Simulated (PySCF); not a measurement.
The calculation's input:

```
{"job": {"kind": "nmr", "xc": "PBE0", "basis": "pcSseg-1"}, "charge": 0, "multiplicity": 1}
C      1.838725     0.130147     0.197602
C      0.371675    -0.009057     0.053955
C     -0.539743    -0.956099     0.337284
C     -1.733017    -0.176774    -0.167231
C     -0.670677     0.899096    -0.485348
O     -0.707501     1.994144    -0.964923
H      2.070239     0.993092     0.820978
H      2.292189     0.300409    -0.778261
H      2.270760    -0.762376     0.644341
H     -0.476739    -1.937375     0.771578
H     -2.244267    -0.588800    -1.036458
H     -2.470446     0.112908     0.580455
```

Launched as:

```sh
OMP_NUM_THREADS=1 python probes_run.py task.json out
```

Geometry: GFN2-xTB.

The calculation used PBE0/pcSseg-1, SCF density, gas phase, non-relativistic (PySCF 2.14.0).

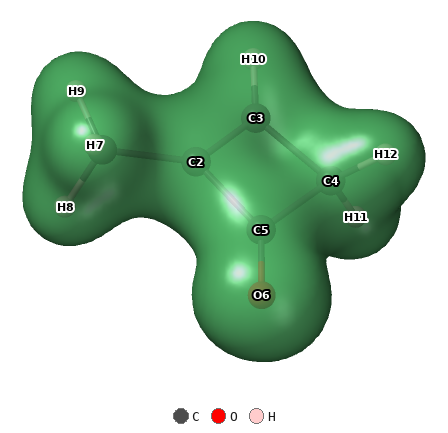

C₅H₆O (SMILES CC1=CCC1=O). Isosurface of the electron density at 0.2 e/Å³ (green), seen at a tilt.

Q: Which contacts does the surface bridge?

A: At this value the surface is in one piece. It bridges the sampled C–O (1.20 Å), C–C (1.34 Å), C–H (1.07 Å) and C–C (1.48 Å) contacts, where the density stays above the isovalue. On the grid the lowest density along these lines, outside the cores, is 3 e/Å³ (C–O, 1.20 Å), 2.3 e/Å³ (C–C, 1.34 Å), 1.9 e/Å³ (C–H, 1.07 Å) and 1.8 e/Å³ (C–C, 1.48 Å).

A run of the PBE0/pcSseg-1 NMR shielding calculation behind this (12 atoms in its input) took 14 s on one thread of Arm Neoverse V1, with a peak memory of 0.64 GiB. The host was shared with other jobs.
